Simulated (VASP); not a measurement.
## Potential calculation of Pd

Pd (1 atom in the cell), computed with Kohn-Sham DFT of a periodic cell, r2SCAN with rVV10, VASP PAW PBE potentials, recommended, no spin polarisation (VASP 6.6.1).

The structure was built on a prototype by a generator; it need not be a known phase. It belongs to a series of runs on one base structure; here: ladder = r2scan-rvv10.

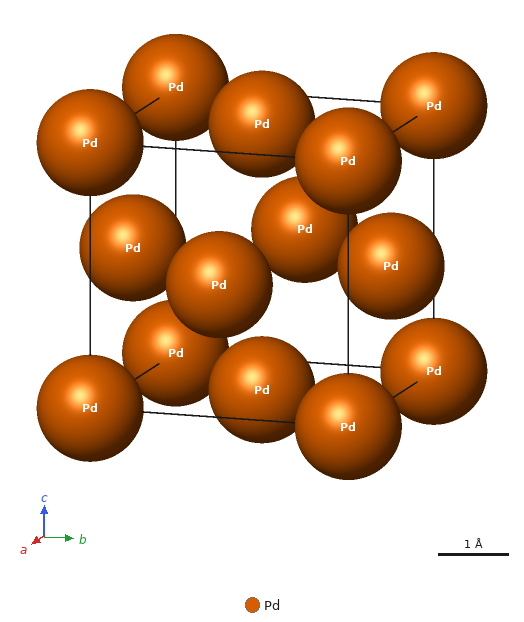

The structure as given in the input (spheres-only view of the cell 4 times as large as that of the calculation, set on its symmetry axes, seen slightly off an axis).

INCAR
```
PREC = Accurate
ENCUT = 520
EDIFF = 1E-6
ISMEAR = 1
SIGMA = 0.1
LREAL = F
LASPH = T
NELM = 60
ALGO = Normal
ISIF = 2
LWAVE = F
LCHARG = T
METAGGA = R2SCAN
LMIXTAU = T
LUSE_VDW = T
IVDW_NL = 2
BPARAM = 11.95
CPARAM = 0.0093
LVHAR = T
```

KPOINTS
```
regular mesh
0
Gamma
  18 18 18
```

POSCAR
```
Pd                                      
1.0
    0.0000000000      1.9480074805      1.9480074805
    1.9480074805     -0.0000000000      1.9480074805
    1.9480074805      1.9480074805      0.0000000000
  Pd            
     1
Direct
     0.0000000000000000    0.0000000000000000    0.0000000000000000
```

Run on 1 thread of Intel Xeon (Granite Rapids), 64 GiB of memory available, shared host.

Launched with:
```bash
cat potpaw_PBE.64/Pd/POTCAR > POTCAR
mpirun -np 1 vasp_std > vasp.out
```

OSZICAR
```
N       E                     dE             d eps       ncg     rms          rms(c)
DAV:   1     0.206685937386E+02    0.20669E+02   -0.54350E+03  3534   0.108E+03
DAV:   2    -0.254450139185E+02   -0.46114E+02   -0.44933E+02  3700   0.201E+02
DAV:   3    -0.258139775585E+02   -0.36896E+00   -0.36766E+00  4407   0.214E+01
DAV:   4    -0.258161160055E+02   -0.21384E-02   -0.21379E-02  4536   0.137E+00
DAV:   5    -0.258161433273E+02   -0.27322E-04   -0.27322E-04  4500   0.107E-01    0.890E+00
DAV:   6    -0.224491632644E+02    0.33670E+01   -0.71429E+00  3633   0.250E+01    0.399E+00
DAV:   7    -0.226734661051E+02   -0.22430E+00   -0.85386E-01  3818   0.639E+00    0.251E+00
DAV:   8    -0.226740723119E+02   -0.60621E-03   -0.36723E-02  3666   0.140E+00    0.254E-01
DAV:   9    -0.226791411619E+02   -0.50688E-02   -0.62420E-03  4199   0.675E-01    0.848E-02
DAV:  10    -0.226792720104E+02   -0.13085E-03   -0.47239E-04  3963   0.209E-01    0.369E-02
DAV:  11    -0.226793511964E+02   -0.79186E-04   -0.25865E-04  5340   0.123E-01    0.336E-02
DAV:  12    -0.226793616960E+02   -0.10500E-04   -0.21447E-05  3705   0.538E-02    0.164E-02
DAV:  13    -0.226793630601E+02   -0.13641E-05   -0.21787E-05  3870   0.393E-02    0.151E-03
DAV:  14    -0.226793650116E+02   -0.19515E-05   -0.40075E-06  3736   0.146E-02    0.240E-03
DAV:  15    -0.226793648838E+02    0.12776E-06   -0.24717E-07  2020   0.500E-03
   1 F= -.22679365E+02 E0= -.22679072E+02  d E =-.880114E-03
```

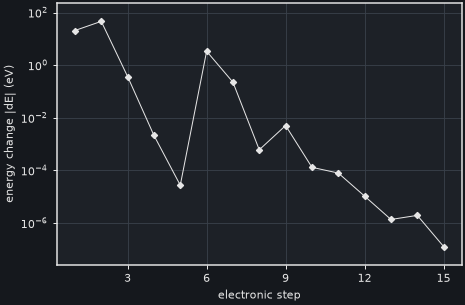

Convergence of the self-consistent field: energy change |dE| against the electronic step. It takes 15 electronic steps. The density is held fixed in the first few steps, and dE rises again when its update begins.

Parts of OUTCAR
```
PREC = Accurate
   ENCUT = 520
   EDIFF = 1E-6
   ISMEAR = 1
   LREAL = F
   LASPH = T
   NELM = 60
   ISIF = 2
   METAGGA = R2SCAN
   IVDW_NL = 2
   BPARAM = 11.95

 ion  position               nearest neighbor table
   1  0.000  0.000  0.000-

  LATTYP: Found a face centered cubic cell.
 ALAT       =     3.8960149610

  Lattice vectors:

 A1 = (   0.0000000000,   1.9480074805,   1.9480074805)
 A2 = (   1.9480074805,   0.0000000000,   1.9480074805)
 A3 = (   1.9480074805,   1.9480074805,   0.0000000000)

Analysis of symmetry for initial positions (statically):
=====================================================================
 Subroutine PRICEL returns:
 Original cell was already a primitive cell.

 Routine SETGRP: Setting up the symmetry group for a
 face centered cubic supercell.

 Subroutine GETGRP returns: Found 48 space group operations
 (whereof 48 operations were pure point group operations)
 out of a pool of 48 trial point group operations.

The static configuration has the point symmetry O_h .

Analysis of symmetry for dynamics (positions and initial velocities):
=====================================================================
 Subroutine PRICEL returns:
 Original cell was already a primitive cell.

 Routine SETGRP: Setting up the symmetry group for a
 face centered cubic supercell.

 Subroutine GETGRP returns: Found 48 space group operations
 (whereof 48 operations were pure point group operations)
 out of a pool of 48 trial point group operations.

The dynamic configuration has the point symmetry O_h .

 Subroutine INISYM returns: Found 48 space group operations
 (whereof 48 operations are pure point group operations),
 and found     1 'primitive' translations

----------------------------------------------------------------------------------------

                                     Primitive cell

  volume of cell :      14.7843

  direct lattice vectors                    reciprocal lattice vectors
     0.000000000  1.948007481  1.948007481    -0.256672526  0.256672526  0.256672526
     1.948007481  0.000000000  1.948007481     0.256672526 -0.256672526  0.256672526
     1.948007481  1.948007481  0.000000000     0.256672526  0.256672526 -0.256672526

  length of vectors
     2.754898599  2.754898599  2.754898599     0.444569855  0.444569855  0.444569855

  position of ions in fractional coordinates (direct lattice)
     0.000000000  0.000000000  0.000000000

  ion indices of the primitive-cell ions
   primitive index   ion index
                 1           1

----------------------------------------------------------------------------------------

 KPOINTS: regular mesh

Automatic generation of k-mesh.
 Grid dimensions read from file:
 generate k-points for:   18   18   18

 Generating k-lattice:

  Cartesian coordinates                     Fractional coordinates (reciprocal lattice)
    -0.014259585  0.014259585  0.014259585     0.055555556  0.000000000  0.000000000
     0.014259585 -0.014259585  0.014259585     0.000000000  0.055555556  0.000000000
     0.014259585  0.014259585 -0.014259585     0.000000000  0.000000000  0.055555556

  Length of vectors
     0.024698325  0.024698325  0.024698325

  Shift w.r.t. Gamma in fractional coordinates (k-lattice)
     0.000000000  0.000000000  0.000000000

 Subroutine IBZKPT returns following result:
 ===========================================

 Found    195 irreducible k-points:

 Following reciprocal coordinates:
            Coordinates               Weight
  0.000000  0.000000  0.000000      1.000000
  0.055556  0.000000  0.000000      8.000000
  0.111111  0.000000  0.000000      8.000000
  0.166667  0.000000  0.000000      8.000000
  0.222222  0.000000  0.000000      8.000000
  0.277778  0.000000  0.000000      8.000000
  0.333333  0.000000  0.000000      8.000000
  0.388889  0.000000  0.000000      8.000000
  0.444444  0.000000  0.000000      8.000000
  0.500000  0.000000  0.000000      4.000000
  0.055556  0.055556  0.000000      6.000000
  0.111111  0.055556  0.000000     24.000000
  0.166667  0.055556  0.000000     24.000000
  0.222222  0.055556  0.000000     24.000000
  0.277778  0.055556  0.000000     24.000000
  0.333333  0.055556  0.000000     24.000000
  0.388889  0.055556  0.000000     24.000000
  0.444444  0.055556  0.000000     24.000000
  0.500000  0.055556  0.000000     24.000000
 -0.444444  0.055556  0.000000     24.000000
 -0.388889  0.055556  0.000000     24.000000
 -0.333333  0.055556  0.000000     24.000000
 -0.277778  0.055556  0.000000     24.000000
 -0.222222  0.055556  0.000000     24.000000
 [... further k-points ...]
   k-points           NKPTS =    195   k-points in BZ     NKDIM =    195   number of bands    NBANDS=      9
   number of dos      NEDOS =    301   number of ions     NIONS =      1
   total plane-waves  NPLWV =   8000
   dimension x,y,z NGX =    20 NGY =   20 NGZ =   20
   dimension x,y,z NGXF=    40 NGYF=   40 NGZF=   40
   ions per type =               1
   NGX,Y,Z   is equivalent  to a cutoff of  12.07, 12.07, 12.07 a.u.
   NGXF,Y,Z  is equivalent  to a cutoff of  24.14, 24.14, 24.14 a.u.
 SYSTEM =  unknown system
   PREC   = accura    normal or accurate (medium, high low for compatibility)
   ISTART =      0    job   : 0-new  1-cont  2-samecut
   ICHARG =      2    charge: 1-file 2-atom 10-const
   ISPIN  =      1    spin polarized calculation?
   LNONCOLLINEAR =      F non collinear calculations
   LSORBIT =      F    spin-orbit coupling
   LASPH  =      T    aspherical Exc in radial PAW
   ENCUT  =  520.0 eV  38.22 Ry    6.18 a.u.   5.12  5.12  5.12*2*pi/ulx,y,z
   NELM   =     60;   NELMIN=  2; NELMDL= -5     # of ELM steps
   EDIFF  = 0.1E-05   stopping-criterion for ELM
   LREAL  =      F    real-space projection
   EDIFFG = 0.1E-04   stopping-criterion for IOM
   NSW    =      0    number of steps for IOM
   IBRION =     -1    ionic relax: 0-MD 1-quasi-New 2-CG
   NFREE  =      0    steps in history (QN), initial steepest desc. (CG)
   ISIF   =      2    stress and relaxation
   ISYM   =      2    0-nonsym 1-usesym 2-fastsym
   POTIM  = 0.5000    time-step for ionic-motion
   TEBEG  =    0.0;   TEEND  =   0.0 temperature during run
   PSTRESS=    0.0 pullay stress
   NELECT =      10.0000    total number of electrons
   NUPDOWN=      -1.0000    fix difference up-down
   EMIN   =  10.00;   EMAX   =-10.00  energy-range for DOS
   EFERMI =   0.00;   METHOD = LEGACY
   ISMEAR =     1;   SIGMA  =   0.10  broadening in eV -4-tet -1-fermi 0-gaus
   EFERMI_NEDOS =   21; number of points for ismear=-14 and -15
   IALGO  =     38    algorithm
   IMIX   =      4    mixing-type and parameters
     AMIX     =   0.40;   BMIX     =  1.00
     AMIX_MAG =   1.60;   BMIX_MAG =  1.00
  volume/ion in A,a.u.               =      14.78        99.77
  Fermi-wavevector in a.u.,A,eV,Ry     =   1.437058  2.715645 28.097866  2.065135
  Thomas-Fermi vector in A             =   2.556177
   LORBIT       =      0    0 simple, 1 ext, 2 COOP (PROOUT), +10 PAW based schemes
   METAGGA = R2SCAN    functional components
   LHFCALC =     F    Hartree Fock is set to
   AEXX    =    0.0000 exact exchange contribution
   IVDW_NL    =     2    kernel type
   BPARAM     =11.9500
   IVDW    =     0    specifies the selected vdW correction
   LEPSILON=     F    determine dielectric tensor
   LRPA    =     F    only Hartree local field effects (RPA)
 non-spin polarized calculation
 Methfessel and Paxton  Order N= 1 SIGMA  =   0.10
  energy-cutoff  :      520.00
  volume of cell :       14.78
 maximum number of plane-waves:       411
   NGX = 11   NGY = 11   NGZ = 11

 number of electron      10.0000000 magnetization

 number of electron       9.9999998 magnetization

 Free energy of the ion-electron system (eV)
  ---------------------------------------------------
  ext. energy  EPLUGINS =         0.00000000
  ---------------------------------------------------
  free energy    TOTEN  =       -22.67936488 eV

  energy without entropy =      -22.67848477  energy(sigma->0) =      -22.67907151

 E-fermi :   9.5542     XC(G=0): -14.1525     alpha+bet :-16.6559

 val. band max:        9.5443941905   @ k =   0.5000   0.1111   0.0000
 cond. band min:       9.5670987425   @ k =  -0.4444   0.3889   0.1111
 fundamental gap:      0.0227045520
 Fermi energy:         9.5541907665

 k-point     1 :       0.0000    0.0000    0.0000
  band No.  band energies     occupation
      1       2.3535      2.00000
      2       6.6487      2.00000
      3       6.6487      2.00000
      4       6.6487      2.00000
      5       8.2562      2.00000
      6       8.2562      2.00000
      7      27.5563      0.00000
      8      31.9894      0.00000
      9      32.5317      0.00000

 k-point     2 :       0.0556    0.0000    0.0000
  band No.  band energies     occupation
      1       2.4698      2.00000
      2       6.6074      2.00000
      3       6.6892      2.00000
      4       6.6892      2.00000
      5       8.2369      2.00000
      6       8.2369      2.00000
      7      27.6770      0.00000
      8      31.7025      0.00000
      9      32.0379      0.00000

 k-point     3 :       0.1111    0.0000    0.0000
  band No.  band energies     occupation
      1       2.8053      2.00000
      2       6.5054      2.00000
      3       6.7946      2.00000
      4       6.7946      2.00000
      5       8.1973      2.00000
      6       8.1973      2.00000
      7      27.9391      0.00000
      8      30.1449      0.00000
      9      32.0176      0.00000

 k-point     4 :       0.1667    0.0000    0.0000
  band No.  band energies     occupation
      1       3.3079      2.00000
      2       6.4152      2.00000
      3       6.9104      2.00000
      4       6.9104      2.00000
      5       8.1954      2.00000
      6       8.1954      2.00000
      7      27.5825      0.00000
      8      28.9435      0.00000
      9      32.0070      0.00000

 k-point     5 :       0.2222    0.0000    0.0000
  band No.  band energies     occupation
      1       3.8453      2.00000
      2       6.4913      2.00000
      3       6.9546      2.00000
      4       6.9546      2.00000
      5       8.3138      2.00000
      6       8.3138      2.00000
      7      25.7915      0.00000
      8      28.7875      0.00000
      9      32.0020      0.00000

 [... the levels of 18 k-points are left out ...]

 k-point    24 :      -0.2222    0.0556    0.0000
  band No.  band energies     occupation
      1       4.0896      2.00000
      2       6.4531      2.00000
      3       6.9754      2.00000
      4       7.0058      2.00000
      5       8.1514      2.00000
      6       8.6979      2.00000
      7      25.1748      0.00000
      8      28.6462      0.00000
      9      32.0121      0.00000

 [... further k-points ...]

------------------------ aborting loop because EDIFF is reached ----------------------------------------

  FORCE on cell =-STRESS in cart. coord.  units (eV):
  Direction    XX          YY          ZZ          XY          YZ          ZX
  --------------------------------------------------------------------------------------
  -------------------------------------------------------------------------------------
  Total        0.0062633      0.0062633      0.0062633      0.0000000      0.0000000     -0.0000000
  in kB        0.6787533      0.6787533      0.6787533      0.0000000      0.0000000     -0.0000000
  external PRESSURE =       0.6787533 kB  Pullay stress =       0.0000000 kB

 VOLUME and BASIS-vectors are now :
 -----------------------------------------------------------------------------
  energy-cutoff  :      520.00
  volume of cell :       14.78
      direct lattice vectors                 reciprocal lattice vectors
     0.000000000  1.948007481  1.948007481    -0.256672526  0.256672526  0.256672526
     1.948007481  0.000000000  1.948007481     0.256672526 -0.256672526  0.256672526
     1.948007481  1.948007481  0.000000000     0.256672526  0.256672526 -0.256672526

 POSITION                                       TOTAL-FORCE (eV/Angst)
 -----------------------------------------------------------------------------------
      0.00000      0.00000      0.00000         0.000000     -0.000000      0.000000
 -----------------------------------------------------------------------------------
    total drift:                                0.000000      0.000000      0.000000

  FREE ENERGIE OF THE ION-ELECTRON SYSTEM (eV)
  ---------------------------------------------------
  free  energy   TOTEN  =       -22.6793648838 eV

  energy  without entropy=      -22.6784847701  energy(sigma->0) =      -22.67907151
```

CONTCAR
```
Pd
   1.00000000000000
     0.0000000000000000    1.9480074805000001    1.9480074805000001
     1.9480074805000001    0.0000000000000000    1.9480074805000001
     1.9480074805000001    1.9480074805000001    0.0000000000000000
  Pd
     1
Direct
     0.0000000000000000    0.0000000000000000    0.0000000000000000

  0.00000000E+00  0.00000000E+00  0.00000000E+00
```

Results in brief

- outcome: converged
- space group (tolerance 0.01 Å): Fm-3m (225)
- electrons treated: 10
- free energy: −22.6794 eV
- Fermi energy of the self-consistent step: 9.554 eV
- gap on the k-point mesh: none (metallic)
- pressure: 0.07 GPa
- largest force (length of the vector): under 0.001 eV/Å
- wall time: 48 s
- peak memory: 0.2 GiB
